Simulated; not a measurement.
# Simulated STM of Cu(110)-(1x2)-Li, longbridge site, part 2 of 3

What would an STM show on Cu(110)-(1x2)-Li, longbridge site at several biases?

Plane-wave DFT, LDA, built-in PAW (the session's first sound run).

So far, work function, upper face (eV): step 2 (relaxing the slab) 3.10.

## (3) Images and spectra

This step: plane-wave DFT, LDA, built-in PAW; Tersoff-Hamann images.

In the Tersoff-Hamann model the current follows the density of the states between the Fermi level and the bias, at the tip's place. That density is a faint tail, so the mesh is dense, empty bands are added and converged tightly, and narrow windows give the spectrum.

input.yaml

```yaml
crystal:
  lattice:
    - [7.22, 0.0, 0.0]
    - [0.0, 2.5526554801, 0.0]
    - [0.0, 0.0, 24.0475712414]
  atoms:
    - { symbol: Cu, position: [0.0, 0.0, 0.3534660492] }
    - { symbol: Cu, position: [0.5, 0.0, 0.3534660492] }
    - { symbol: Cu, position: [0.25, 0.5, 0.4065411697] }
    - { symbol: Cu, position: [0.75, 0.5, 0.4065411697] }
    - { symbol: Cu, position: [0.0040308271, 0.0, 0.4538742496] }
    - { symbol: Cu, position: [0.4959691729, 0.0, 0.4538742496] }
    - { symbol: Cu, position: [0.25, 0.5, 0.512576975] }
    - { symbol: Cu, position: [0.75, 0.5, 0.5053539445] }
    - { symbol: Cu, position: [-0.0175089083, 0.0, 0.552600108] }
    - { symbol: Cu, position: [0.5175089083, 0.0, 0.552600108] }
    - { symbol: Li, position: [0.25, 0.0, 0.6081486035] }
kpoints:
  mp_grid: { grid: [8, 24, 1] }
hamiltonian:
  xc: lda
scf:
  occupations: { method: fermi_dirac, width: 0.05 }
  convergence: { dr2_threshold: 1.0e-09 }
  n_extra_bands: 23
efield:
  axis: 3
  dipole_correction: true
  ramp_position: 0.97
  ramp_width: 0.06
output:
  band_densities:
    - { e_range: [-0.3, 0] }
    - { e_range: [-1.0, 0] }
    - { e_range: [-2.0, 0] }
    - { e_range: [0, 0.3] }
    - { e_range: [0, 1.0] }
    - { e_range: [0, 2.0] }
    - { e_range: [-2.0, -1.8] }
    - { e_range: [-1.8, -1.6] }
    - { e_range: [-1.6, -1.4] }
    - { e_range: [-1.4, -1.2] }
    - { e_range: [-1.2, -1.0] }
    - { e_range: [-1.0, -0.8] }
    - { e_range: [-0.8, -0.6] }
    - { e_range: [-0.6, -0.4] }
    - { e_range: [-0.4, -0.2] }
    - { e_range: [-0.2, 0.0] }
    - { e_range: [0.0, 0.2] }
    - { e_range: [0.2, 0.4] }
    - { e_range: [0.4, 0.6] }
    - { e_range: [0.6, 0.8] }
    - { e_range: [0.8, 1.0] }
    - { e_range: [1.0, 1.2] }
    - { e_range: [1.2, 1.4] }
    - { e_range: [1.4, 1.6] }
    - { e_range: [1.6, 1.8] }
    - { e_range: [1.8, 2.0] }
  band_residual_tolerance: 0.0001
  dos: { projected: true, e_range: [-5, 4] }
  write_potential: true
  write_density: true
  volumetric_format: npy
```

Run with:

```sh
dft run input.yaml --threads 4 --pin off --max-ram 6144MiB --backend cpu --events-out ev --progress --plain --runs-dir out
```

Numbers of over 12 decimals in the logs are rounded to 6 here.

The log of the run:

```text
[...]
Crystal: 11 atoms, lattice volume = 443.201 Å³
Basis set: ecut = 420 eV, 8697 PW (Γ)
Bands: 120, of which v1, the nominal top of the filled ones, is band 97 counted from 1 (96 counted from 0)
Symmetry: 4 space group operations
[...]
k-points: 65 of 192
[...]
SCF iter   1: F=—  HF=-65754.376877 eV  |F-HF|=—  |Δ(HF+E_count)|=         —  Δρ=1.20e-2  dr2=4.18e-1  ethr=1.77e-3  p=0.121 e·Å  D=4.94e-2 V/Å  ΔV_dip=-1.19 eV  dr2_dipole=1.56e-2  V_vac-E_F(+/−)=3.25/4.44 eV  ⟨swp⟩=8.1  Hψ=35000  notcnv=0  defer=506
[...]
SCF iter  16: F=-65754.289439 eV  HF=-65754.289439 eV  |F-HF|=1.51e-9  |Δ(HF+E_count)|=  4.07e-10  Δρ=2.35e-7  dr2=2.68e-10  ethr=1.00e-12  p=0.154 e·Å  D=6.28e-2 V/Å  ΔV_dip=-1.51 eV  dr2_dipole=1.41e-12  V_vac-E_F(+/−)=3.01/4.52 eV  ⟨swp⟩=19.9  Hψ=37405  notcnv=0
SCF 1 converged in 16 iterations: F = -65754.289439 eV  dr2 = 2.68e-10
[...]
SCF converged after 16 iterations
Free energy (F): -65754.289439 eV
[...]
Internal energy: -65754.256694 eV  (E = F + TS)
E sigma→0 (E₀):  -65754.273066 eV
Entropy (-TS):   -0.032745 eV (-2.977 meV/atom)
Fermi energy:    1.837776 eV
Dipole field:    D = 0.062752 V/Å  (p = 0.153697 e·Å, saw-weighted, corrected)
Work function:   Φ+ = 3.0133 eV   Φ− = 4.5223 eV
[...]
--- Band table (eV; the first three rows and the last of 65) ---
  k-point 0: bands = [... 93 lower, 0.3111, 0.3233, 0.3265, 0.3894, 0.5232, 1.5111, 1.8537, 1.8575, ... 19 higher]
  k-point 1: bands = [... 93 lower, 0.2406, 0.3569, 0.3785, 0.3916, 0.6196, 1.6423, 1.8955, 1.9113, ... 19 higher]
  k-point 2: bands = [... 93 lower, 0.2570, 0.3022, 0.4537, 0.5442, 0.8381, 1.9191, 2.0486, 2.0703, ... 19 higher]
  k-point 64: bands = [... 93 lower, 1.7978, 1.8018, 2.7607, 3.1723, 3.2173, 3.4282, 4.3544, 4.9386, ... 19 higher]
--- Band densities, each state counted as filled ---
  window                                       electrons  max residual (eV)  cut levels
  e_range: [-0.3, 0]                            1.062500             3.1e-6           0
  e_range: [-1, 0]                              3.500000             3.1e-6           0
  e_range: [-2, 0]                             27.604167             3.1e-6           0
  e_range: [0, 0.3]                             1.291667             2.6e-5           0
  e_range: [0, 1]                               4.000000             2.8e-5           0
  e_range: [0, 2]                               7.822917             4.2e-5           0
  e_range: [-2, -1.8]                           7.770833             1.3e-6           0
  e_range: [-1.8, -1.6]                         9.083333             1.3e-6           0
  e_range: [-1.6, -1.4]                         5.166667             1.4e-6           0
  e_range: [-1.4, -1.2]                         1.291667             1.7e-6           0
  e_range: [-1.2, -1]                           0.791667             1.2e-6           0
  e_range: [-1, -0.8]                           0.625000             1.7e-6           0
  e_range: [-0.8, -0.6]                         0.916667             1.6e-6           0
  e_range: [-0.6, -0.4]                         0.562500             1.6e-6           0
  e_range: [-0.4, -0.2]                         0.656250             2.6e-6           0
  e_range: [-0.2, 0]                            0.739583             3.1e-6           0
  e_range: [0, 0.2]                             0.812500             2.0e-5           0
  e_range: [0.2, 0.4]                           0.843750             2.6e-5           0
  e_range: [0.4, 0.6]                           0.781250             2.5e-5           0
  e_range: [0.6, 0.8]                           0.947917             2.7e-5           0
  e_range: [0.8, 1]                             0.614583             2.8e-5           0
  e_range: [1, 1.2]                             0.739583             4.2e-5           0
  e_range: [1.2, 1.4]                           0.510417             2.6e-5           0
  e_range: [1.4, 1.6]                           1.083333             2.5e-5           0
  e_range: [1.6, 1.8]                           0.729167             2.4e-5           0
  e_range: [1.8, 2]                             0.760417             2.3e-5           0
```

Run time: 2.7 min. Hardware: 4 threads of Intel Xeon Platinum 8124M at 3.00GHz (Skylake/Cascade Lake), shared host; peak memory 3.7 GiB.

In the SCF lines HF is the Harris–Foulkes energy and dr2 the Hartree energy of the density residual, in eV; the loop may stop once dr2 is under the threshold and the program's other checks hold. Hψ counts applications of the Hamiltonian.

This step gave:

* energy at zero smearing: -65754.2731 eV
* work function, upper face: 3.013 eV
* work function, lower face: 4.522 eV
* dipole along the normal: 0.1537 e·Å
* decay constant at -0.3 V: 1.080 Å⁻¹
* decay constant at -1 V: 1.098 Å⁻¹
* decay constant at -2 V: 1.084 Å⁻¹
* decay constant at +0.3 V: 0.8469 Å⁻¹
* decay constant at +1 V: 0.8583 Å⁻¹
* decay constant at +2 V: 0.6978 Å⁻¹
* step between the vacuum levels: -1.509 eV

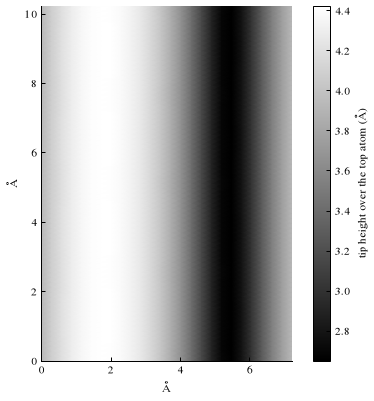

Tip height over the top atom over a1 and a2. Constant current at the density 9.377e-04 e/Å^3, sample bias +2 V. The cell is repeated, with its origin at the lower left corner.

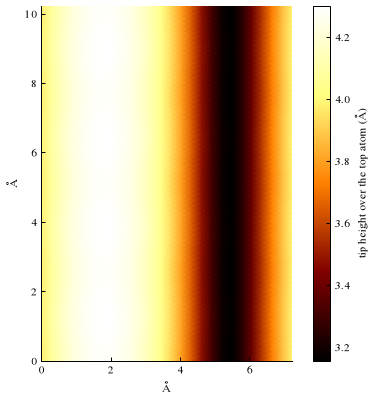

Tip height over the top atom over a1 and a2. Constant current at the density 2.472e-06 e/Å^3, sample bias -0.3 V. The cell is repeated, with its origin at the lower left corner.

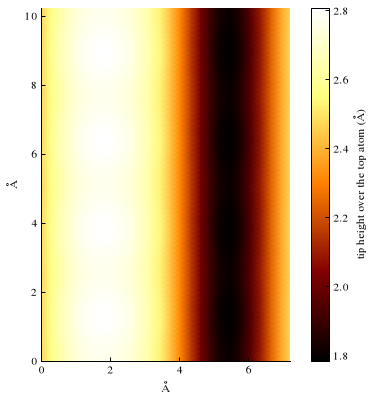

Tip height over the top atom over a1 and a2. Constant current at the density 2.025e-04 e/Å^3, sample bias -1 V. The cell is repeated, with its origin at the lower left corner.

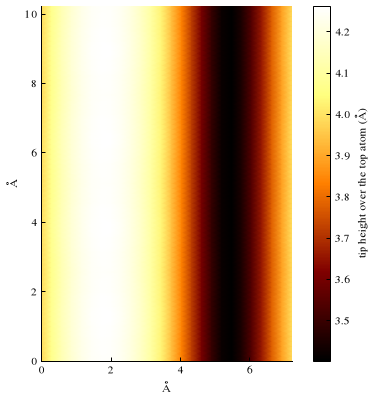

Tip height over the top atom over a1 and a2. Constant current at the density 8.262e-06 e/Å^3, sample bias -1 V. The cell is repeated, with its origin at the lower left corner.

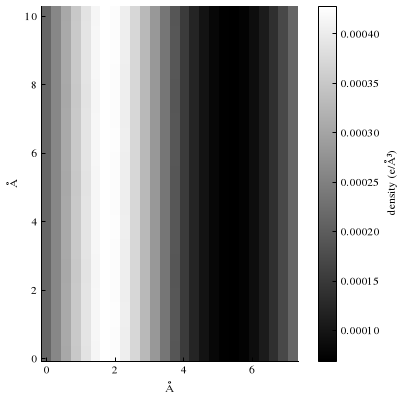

Density over a1 and a2. Constant height 4 Å over the top atom, sample bias +1 V. The cell is repeated, with its origin at the lower left corner.

The local density of states 4 A over the top atom by energy, zero at the Fermi level; values in e/(Å³ eV):

```
energy (eV)  mean over the cell  over Li (atom 11)  over Cu (atom 9)
      -1.90              1.7e-6             2.5e-6            1.8e-6
      -1.70              1.4e-6             2.5e-6            1.4e-6
      -1.50              1.0e-5             1.8e-5            9.8e-6
      -1.30              2.5e-5             4.2e-5            2.4e-5
      -1.10              1.3e-5             2.1e-5            1.2e-5
      -0.90              8.2e-6             1.3e-5            7.9e-6
      -0.70              9.1e-6             1.5e-5            8.7e-6
      -0.50              8.0e-6             1.4e-5            7.7e-6
      -0.30              7.1e-6             1.3e-5            7.0e-6
      -0.10              9.1e-6             1.7e-5            8.3e-6
       0.10              3.4e-4             6.4e-4            3.1e-4
       0.30              2.6e-4             5.0e-4            2.3e-4
       0.50              2.1e-4             4.0e-4            2.0e-4
       0.70              2.0e-4             3.4e-4            1.9e-4
       0.90              1.4e-4             2.5e-4            1.3e-4
       1.10              1.6e-4             3.1e-4            1.4e-4
       1.30              3.4e-4             6.4e-4            3.1e-4
       1.50             0.00138            0.00259           0.00125
       1.70              9.6e-4            0.00185            8.7e-4
       1.90              7.0e-4            0.00137            6.2e-4
```

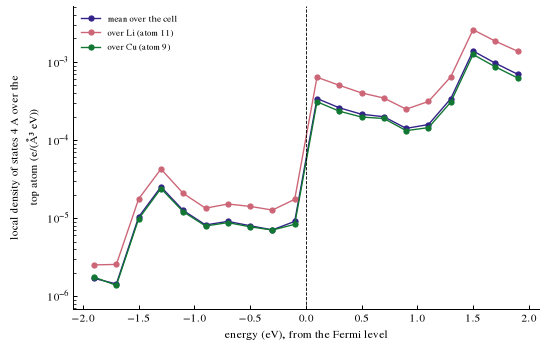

Local density of states 4 A over the top atom against energy.

States from -2 to 0 eV. Planar mean of the window's density against height over the top atom:

```
height over the top atom (Å)  planar mean of the window's density (e/Å³)
                        1.50                                     0.00275
                        1.75                                     0.00178
                        2.00                                     0.00113
                        2.25                                      7.0e-4
                        2.50                                      4.3e-4
                        2.75                                      2.6e-4
                        3.00                                      1.6e-4
                        3.25                                      9.2e-5
                        3.50                                      5.4e-5
                        3.75                                      3.2e-5
                        4.00                                      1.8e-5
                        4.25                                      1.1e-5
                        4.50                                      6.2e-6
                        4.75                                      3.6e-6
                        5.00                                      2.0e-6
                        5.25                                      1.2e-6
                        5.50                                      6.7e-7
                        5.75                                      3.9e-7
                        6.00                                      2.2e-7
                        6.25                                      1.3e-7
                        6.50                                      7.2e-8
                        6.75                                      4.2e-8
                        7.00                                      2.4e-8
                        7.25                                      1.4e-8
```

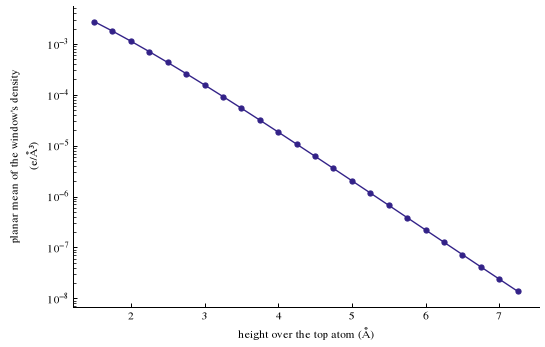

Planar mean of the window's density, plotted against height over the top atom.

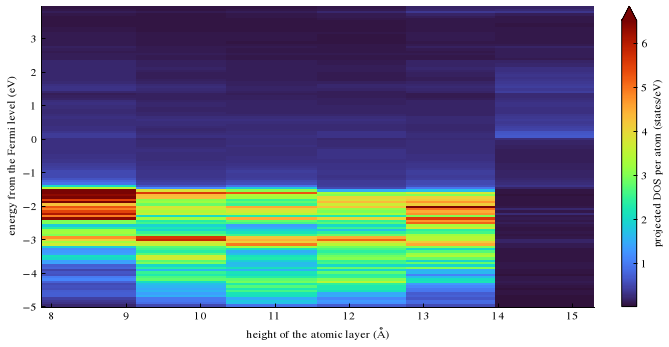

Projected DOS per atom over height of the atomic layer and energy from the Fermi level. Layers: Cu2 Cu2 Cu2 Cu2 Cu2 Li from below.

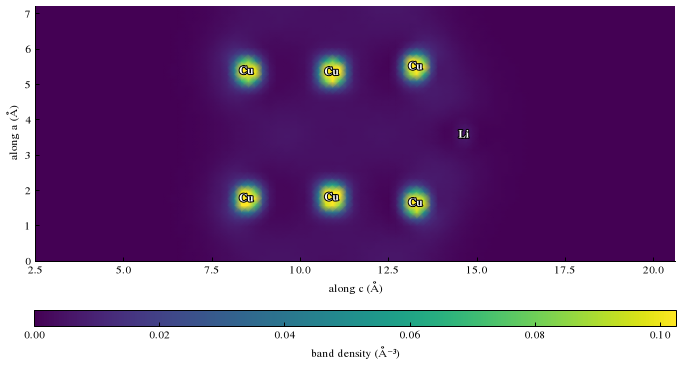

Band density in the ca plane at fractional y = 0.000, with atoms of Cu and Li within 0.2 Å of it. The map starts off the cell's origin, so that atoms lie inside it. The far vacuum is left out of the map.

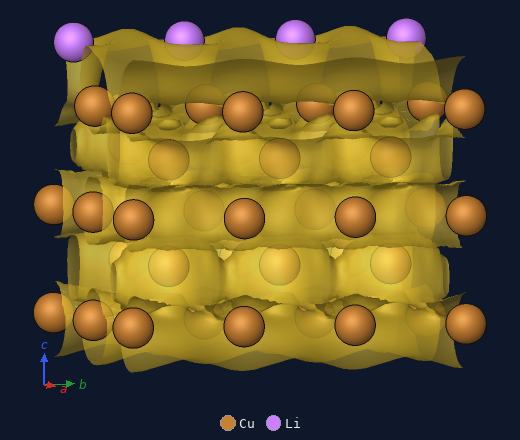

Surface of band density = 0.0049 Å⁻³, which holds about 70 % of the integral of its size. 1×3×1 cells are drawn.

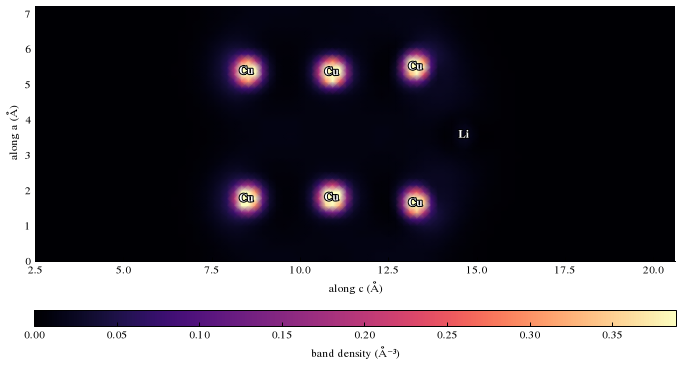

Band density in the ca plane at fractional y = 0.000, with atoms of Cu and Li within 0.2 Å of it. The map starts off the cell's origin, so that atoms lie inside it. The far vacuum is left out of the map.

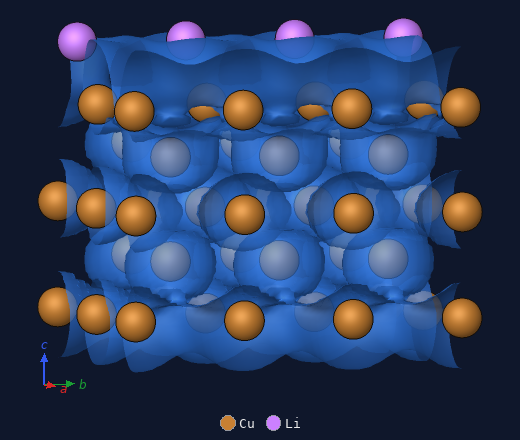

Surface of band density = 0.015 Å⁻³, which holds about 70 % of the integral of its size. 1×3×1 cells are drawn.

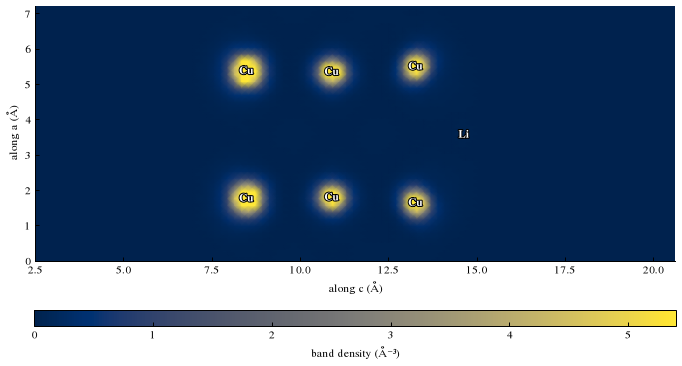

Band density in the ca plane at fractional y = 0.000, with atoms of Cu and Li within 0.2 Å of it. The map starts off the cell's origin, so that atoms lie inside it. The far vacuum is left out of the map.

By hand: a state at energy E under a flat barrier decays with κ = 0.512 √(barrier in eV) Å⁻¹. For the window at +0.3 V the mean barrier is 3.01 − (+0.15) = 2.86 eV, so κ = 0.87 Å⁻¹ for states at the zone centre; the fit gives 0.85 Å⁻¹. The two agree.

Over the biases and setpoints the corrugation runs from 0.77 to 1.8 Å.

## (4) A changed input

A run with a changed input: it repeats the earlier run that gave the images with kpoints.mp_grid.grid from [8, 24, 1] to [2, 6, 1]; its output block differs too.

input.yaml, the sections that differ from step 3:

```yaml
kpoints:
  mp_grid: { grid: [2, 6, 1] }
output:
  band_densities: [{ e_range: [-1.0, 0] }, { e_range: [0, 1.0] }]
  write_potential: true
  write_density: true
  volumetric_format: npy
# crystal, hamiltonian, scf, efield: as in step 3
```

The log of the run:

```text
[...]
Crystal: 11 atoms, lattice volume = 443.201 Å³
Basis set: ecut = 420 eV, 8697 PW (Γ)
Bands: 120, of which v1, the nominal top of the filled ones, is band 97 counted from 1 (96 counted from 0)
Symmetry: 4 space group operations
[...]
k-points: 8 of 12
[...]
SCF iter   1: F=—  HF=-65754.318369 eV  |F-HF|=—  |Δ(HF+E_count)|=         —  Δρ=1.27e-2  dr2=4.20e-1  ethr=1.77e-3  p=0.121 e·Å  D=4.94e-2 V/Å  ΔV_dip=-1.19 eV  dr2_dipole=8.41e-3  V_vac-E_F(+/−)=3.28/4.47 eV  ⟨swp⟩=8.0  Hψ=4201  notcnv=0  defer=63
[...]
SCF iter  18: F=-65754.228043 eV  HF=-65754.228043 eV  |F-HF|=6.11e-10  |Δ(HF+E_count)|=  1.89e-10  Δρ=2.41e-7  dr2=4.12e-10  ethr=1.00e-12  p=0.153 e·Å  D=6.24e-2 V/Å  ΔV_dip=-1.50 eV  dr2_dipole=4.88e-11  V_vac-E_F(+/−)=3.05/4.55 eV  ⟨swp⟩=3.1  Hψ=2068  notcnv=0
SCF 1 converged in 18 iterations: F = -65754.228043 eV  dr2 = 4.12e-10
[...]
SCF converged after 18 iterations
Free energy (F): -65754.228043 eV
[...]
Internal energy: -65754.188614 eV  (E = F + TS)
E sigma→0 (E₀):  -65754.208328 eV
Entropy (-TS):   -0.039428 eV (-3.584 meV/atom)
Fermi energy:    1.803441 eV
Dipole field:    D = 0.062404 V/Å  (p = 0.152845 e·Å, saw-weighted, corrected)
Work function:   Φ+ = 3.0517 eV   Φ− = 4.5524 eV
[...]
--- Band table (eV; the first three rows and the last of 8) ---
  k-point 0: bands = [... 93 lower, 0.2875, 0.3059, 0.3181, 0.3727, 0.5207, 1.5172, 1.8451, 1.8502, ... 19 higher]
  k-point 1: bands = [... 93 lower, 0.3284, 0.3537, 0.6619, 0.9234, 1.4004, 2.3458, 2.5853, 2.9365, ... 19 higher]
  k-point 2: bands = [... 93 lower, 0.8251, 1.0504, 1.6385, 2.1589, 2.9135, 3.7037, 4.2503, 5.1578, ... 19 higher]
  k-point 7: bands = [... 93 lower, 1.8004, 1.8037, 2.7527, 3.1650, 3.2084, 3.4244, 4.3490, 4.9403, ... 19 higher]
--- Band densities, each state counted as filled ---
  window                                       electrons  max residual (eV)  cut levels
  e_range: [-1, 0]                              4.000000             2.6e-6           0
  e_range: [0, 1]                               4.000000             4.4e-4           0
```

The job ended after 17 s (4 threads; peak memory 1.4 GiB).

```
                                    quantity  this run  earlier run  difference
              work function, upper face (eV)     3.052        3.013       0.038
              work function, lower face (eV)     4.552        4.522       0.030
               dipole along the normal (e·Å)    0.1528       0.1537     -8.5e-4
                decay constant at -1 V (Å⁻¹)     1.098        1.098     -5.6e-4
corrugation at -1 V, setpoint from 2.5 Å (Å)     1.033        1.023      0.0094
                decay constant at +1 V (Å⁻¹)    0.8662       0.8583      0.0079
```

What moves beyond 0.01 in its unit (for the dipole 0.5 % and 5e-5 e·Å, for corrugations under 0.1 Å a tenth of their size): work function, upper face (+0.0384 eV), work function, lower face (+0.0301 eV) and dipole along the normal (-0.000852 e·Å).

The change shows in the results, which are not taken further.

(Part 2 of 3 ends here.)

[Logs are printed without paths, hosts, clocks, repeated set-up lines and the standing remarks that a program may print on its own settings, such as how far it seeks lower states.]

[Hosts, paths, dates, database ids (printed as entryN), source tags and the programs' standing remarks are cut or masked in the printed files.]
